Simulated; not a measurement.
# Single-point calculation, with input and output: SnSi2Se2

The run: single-point calculation of SnSi2Se2 (P-3m1, 5 atoms in the cell). Method and program: DFT PBE, scalar-relativistic, plane waves, PAW, no spin polarisation.

The structure was made by a generator, so it may or may not be a known phase.

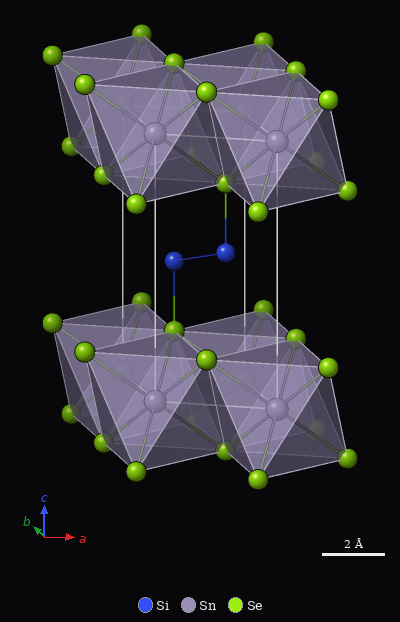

Figure 1. The structure (polyhedral view of the cell of the calculation, seen slightly off an axis; polyhedra are completed across the faces of the cell).

### The input
```yaml
crystal:
  lattice:
    - [4.08522766, 0.0, 0.0]
    - [-2.04261383, 3.5379109338, 0.0]
    - [0.0, 0.0, 8.9169041986]
  atoms:
    - { symbol: Si, position: [0.3333333333, 0.6666666667, 0.4619430694] }
    - { symbol: Si, position: [0.6666666667, 0.3333333333, 0.5380569306] }
    - { symbol: Sn, position: [0.0, 0.0, 0.0] }
    - { symbol: Se, position: [0.3333333333, 0.6666666667, 0.2007842239] }
    - { symbol: Se, position: [0.6666666667, 0.3333333333, 0.7992157761] }
basis:
  ecutwfc: 420
kpoints:
  mp_grid: { grid: [12, 12, 6] }
  band_path: { path: [VBM, CBM], npoints: 2 }
hamiltonian:
  xc: pbe
scf:
  occupations: { method: gaussian, width: 0.1 }
output:
  forces: false
  stress: false
  eigenvalues: true
checkpoint:
  read: start.run
  write: ck
  compress: false
  write_wavefunctions: false
  write_every: 100000
```

Launch command:
```bash
dft run input.yaml --threads 1 --pin off --max-ram 2560MiB --backend cpu --events-out ev --progress --plain --runs-dir out
```

### Output
```
Warning: checkpoint.read: basis.xc_grid differs: saved 2, current 1 (points along each axis for each point of the dense box; where the key is left out runs that use forces, runs that use the stress, dielectric runs by a finite field, finite-displacement phonons, runs of phonons.displacement_patterns under a GGA or a meta-GGA, phonons by method: dfpt, dielectric runs by the response, runs on support functions, runs on PAW files under a meta-GGA or a hybrid on one, runs at kind: all_electron or under a hybrid on a GGA, runs under a text's formulas of a gradient, and runs on PAW files that evaluate rPW86 or Becke's exchange or LYP's correlation can take a finer level, which can go by the root key accuracy; a number is taken as typed: the saved number, typed, holds this deck to the state's level, where the deck is accepted there); the SCF iterates at this deck's level from the saved density; a trajectory continued from that state goes on on another energy surface; basis.xc_grid: 2, typed and accepted, keeps it on the saved one
Engine: dft, x86_64-unknown-linux-gnu
Pseudopotentials: kind: paw
Pseudopotential: Si, paw, valence charge 4, recommended cutoff 420 eV (normal), Si.paw
Pseudopotential: Sn, paw, valence charge 14, recommended cutoff 420 eV (normal), Sn.paw
Pseudopotential: Se, paw, valence charge 16, recommended cutoff 420 eV (normal), Se.paw
Functional definition: PBE
  parameter kappa = 0.804
  parameter beta = 0.06672455060314922
  exchange = pbe_x(kappa = kappa, mu = beta*pi^2/3)
  correlation = pbe_c(beta = beta)
Crystal: 5 atoms, lattice volume = 128.878 Å³
Basis set: ecut = 420 eV, 2525 PW (Γ)
Bands: 33, of which v1, the nominal top of the filled ones, is band 27 counted from 1 (26 counted from 0)
Symmetry: 12 space group operations
Space group: P-3m1 (ITA 164), of the structure as read, at distance tolerance 5.1e-5 Å
k-points: 100 of 864
Non-local potential: Si, projectors of the file, l = 0: 2, l = 1: 2, l = 2: 2
Non-local potential: Sn, projectors of the file, l = 0: 2, l = 1: 2, l = 2: 2, l = 3: 2
Non-local potential: Se, projectors of the file, l = 0: 2, l = 1: 2, l = 2: 3, l = 3: 1
PAW form: soft (Blöchl's): semilocal exchange-correlation on the pseudo side does not see the compensation charge
PAW one-centre angular grid: Si, 110 points (default); XC on 64 Gauss nodes
PAW one-centre angular grid: Sn, 590 points (default); XC on 64 Gauss nodes
PAW one-centre angular grid: Se, 590 points (default); XC on 64 Gauss nodes
Initial density: read from a saved state, or passed on in memory by an earlier SCF of this step, an earlier step, the calling program or the single point that the run made first
Initial wavefunctions: pseudopotential atomic-orbital guess
Functional: x = pbe(κ = 0.804, μ = 0.2195149727645171), c = pbe(β = 0.06672455060314922)
iter 1 solved again at ethr=4.25e-7 eV; its pass at ethr=3.10e-3 eV (dr2=2.29e-4 eV) is discarded
SCF iter   1: F=—  HF=-18234.818658 eV  |F-HF|=—  |Δ(HF+E_count)|=         —  Δρ=4.53e-6  dr2=1.66e-8  ethr=4.25e-7  ⟨swp⟩=3.0  Hψ=22179  notcnv=0
eigensolver tolerance schedule: the retry pair's looser diagonalisation over-reported the residual by 13800.85 of it (diagonalisation noise at an unbounded share of the residual, at the tolerance the schedule requests for it); recorded, not acted on — ethr = c·dr2/N_el stays at c = 1.0e-1
preconditioner: auto → Resta (q_TF=auto, 2.360 Å⁻¹)  ε∞=4.6  [insulator: Δε(μ)=0.123 eV  Ē_g=8.422 eV  σ=0.100 eV  W_gap=0.62  n_scr=36 (ndim 8)  ℏωp=16.0 eV  f_vac=0.021  D(μ)=0.05/eV (n_scr^D=0)  ε∞_Penn≈4.6]
SCF iter   2: F=—  HF=-18234.818658 eV  |F-HF|=—  |Δ(HF+E_count)|=   1.12e-8  Δρ=2.11e-6  dr2=5.03e-9  ethr=3.08e-11  ⟨swp⟩=6.8  Hψ=13333  notcnv=0
SCF iter   3: F=-18234.818658 eV  HF=-18234.818658 eV  |F-HF|=3.87e-9  |Δ(HF+E_count)|=   4.73e-9  Δρ=1.28e-6  dr2=2.14e-9  ethr=9.31e-12  ⟨swp⟩=1.0  Hψ=7846  notcnv=0
SCF 1 converged in 3 iterations: F = -18234.818658 eV  dr2 = 2.14e-9
  greatest PAW one-centre occupation: 1.000 electrons in one spin orbital (limit 2), on the Se atom at site 4 (counted from 0), in its partial waves of l = 2
NSCF: frozen V_eff on 34 k-points
NSCF: frozen V_eff on 34 k-points
NSCF: frozen V_eff on 34 k-points
NSCF: frozen V_eff on 34 k-points
NSCF: frozen V_eff on 34 k-points
NSCF: frozen V_eff on 1 k-points
NSCF: frozen V_eff on 8 k-points
NSCF: frozen V_eff on 22 k-points
NSCF: frozen V_eff on 12 k-points
NSCF: frozen V_eff on 22 k-points
NSCF: frozen V_eff on 14 k-points
NSCF: frozen V_eff on 3 k-points
SCF converged after 3 iterations
Free energy (F): -18234.818658 eV
Harris-Foulkes:  -18234.818658 eV  (|F-HF|=3.87e-9)
Internal energy: -18234.818432 eV  (E = F + TS)
E sigma→0 (E₀):  -18234.818545 eV
Entropy (-TS):   -0.000226 eV (-0.045 meV/atom)
Fermi energy:    7.292071 eV
--- Per-component energies (eV) ---
  E_band       = -917.021332
  E_kinetic    = 501.034402
  E_local      = -7511.028651  (includes V_loc(G=0)·N_el)
  E_nonlocal   = -1173.992594
  E_hartree    = 3783.679323
  E_xc         = -701.407086
  E_vxc        = -385.382292  (∫ρ·V_xc dr)
  E_paw        = -8979.750176  (= ΣΔE_a)
  E_vpaw       = 84.990636  (= ΣTr[D̂ρ^β])
  E_aug_tail   = -0.001223  (compensation charges beyond the density's cutoff)
  E_ewald      = -4153.352426
  E_smearing   = -0.000226  (= −TS)
  E_closure    = 0.000000  (closes the sum)
  Σ components = -18234.818658   (vs F -18234.818658, Δ=0.00e0)
--- Band table (eV; the first three rows and the last of 100) ---
  k-point 0: bands = ["-40.4820", "-40.4819", "-40.4389", "-40.4389", "-40.4389", "-40.4389", "-40.3289", "-40.3289", "-40.3289", "-40.3289", "-14.4367", "-14.4367", "-14.3981", "-14.3929", "-14.3929", "-6.7728", "-6.1376", "-3.4688", "0.2911", "1.5558", "4.9745", "4.9745", "5.5456", "5.5456", "6.1955", "6.6927", "6.6927", "7.3574", "8.7637", "9.5321", "9.5321", "10.0930", "10.2741"]
  k-point 1: bands = ["-40.4820", "-40.4819", "-40.4389", "-40.4389", "-40.4389", "-40.4389", "-40.3289", "-40.3289", "-40.3289", "-40.3289", "-14.4367", "-14.4367", "-14.3981", "-14.3929", "-14.3929", "-6.7443", "-6.1904", "-3.3793", "-0.0965", "2.0581", "4.9598", "4.9598", "5.5873", "5.5873", "5.8065", "6.6457", "6.6457", "7.4043", "8.8728", "9.5728", "9.5728", "10.0612", "10.2840"]
  k-point 2: bands = ["-40.4820", "-40.4819", "-40.4389", "-40.4389", "-40.4389", "-40.4389", "-40.3289", "-40.3289", "-40.3289", "-40.3289", "-14.4367", "-14.4367", "-14.3981", "-14.3929", "-14.3929", "-6.6666", "-6.3137", "-3.1818", "-0.6242", "2.9651", "4.9338", "4.9338", "4.9632", "5.6755", "5.6755", "6.5449", "6.5449", "7.4509", "9.0272", "9.6493", "9.6493", "9.9994", "10.3113"]
  k-point 99: bands = ["-40.4818", "-40.4818", "-40.4390", "-40.4389", "-40.4389", "-40.4389", "-40.3288", "-40.3288", "-40.3288", "-40.3288", "-14.4295", "-14.4295", "-14.4025", "-14.4025", "-14.3842", "-5.8446", "-5.8446", "-0.8339", "-0.8339", "0.0099", "2.3897", "3.0137", "3.0137", "3.7864", "3.7864", "4.2924", "6.2353", "9.5406", "9.5406", "10.6035", "10.6035", "11.4885", "11.8497"]
```

### Key numbers

- outcome: converged
- space group (tolerance 0.01 Å): P-3m1 (164)
- electrons treated: 54
- free energy: −18234.8187 eV
- Fermi energy: 7.292 eV
- gap on the k-point mesh: 0.12 eV
- gap on the band path: 0.12 eV
- hardware: 1 thread of Intel Xeon (Sapphire Rapids), 32 GiB of memory available, shared host
- wall time: 23 s
- peak memory: 0.62 GiB
